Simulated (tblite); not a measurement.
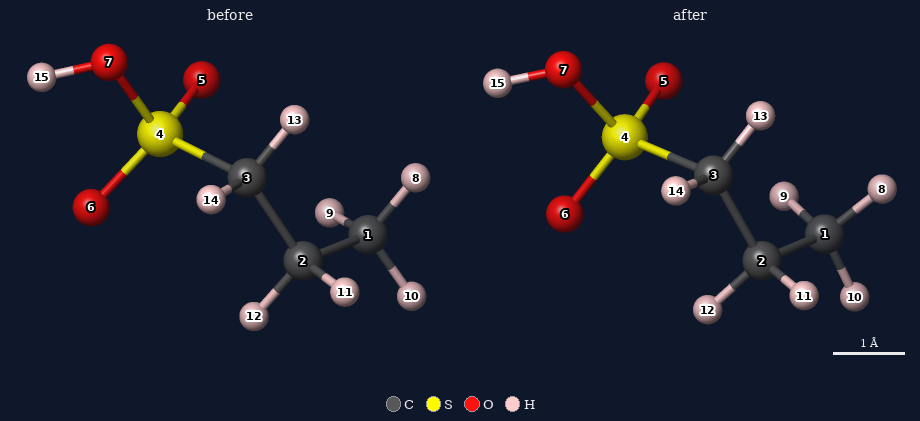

The structure of C₃H₈O₃S before (left) and after (right) a relaxation, at one scale.

A ball-and-stick model, seen from a free direction.

These are results of GFN2-xTB geometry optimisation, gas phase (tblite), not measurements. 

Summarise the run.

H10 moves most after the best rigid fit: 0.30 Å. By element the largest moves are H 0.30 Å, O 0.23 Å, C 0.11 Å, S 0.08 Å. Among the contacts that change: O7–H15 0.983 → 0.959 Å, S4–O6 1.454 → 1.432 Å, C1–H10 1.107 → 1.087 Å, C1–C2 1.506 → 1.524 Å. Bond angles that change, for instance: C2–C3–S4 113.2° → 107.9°, O5–S4–O6 122.3° → 118.3°, C2–C3–H13 110.1° → 113.2°. The energy falls by 12.4 kJ/mol in 74 geometry steps.
